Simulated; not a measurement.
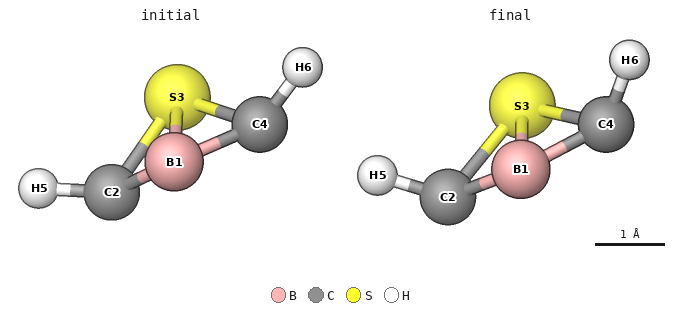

The structure of C2H2BS (charge −1) before (left) and after (right) a relaxation, at one scale.

A ball-and-stick model, seen from a free direction.

Computed with an electronic-structure code, RKS PBE0-D4/def2-TZVPD. (force threshold 0.005 eV/Å; at most 200 steps)

**Describe what moved and what it gained.**

The energy falls by 16.7 kJ/mol in 10 geometry steps. Largest force component: 1.1 eV/Å at the start, 0.00035 eV/Å at the end. The largest moves after the best rigid fit, 0.25 Å, are those of H5 and H6. By element the largest moves are H 0.25 Å, B 0.24 Å, S 0.16 Å, C 0.09 Å. Among the contacts that change: B1–S3 2.084 → 1.973 Å, C2–S3 1.887 → 1.938 Å, B1–C2 1.451 → 1.440 Å, C2–H5 1.089 → 1.085 Å. Bond angles that change, for instance: C2–B1–C4 116.0° → 131.8°, B1–C4–H6 135.0° → 127.6°, B1–C4–S3 76.0° → 69.7°. The run took 34 s on 2 threads of Intel Xeon Platinum 8559C, on a shared host.
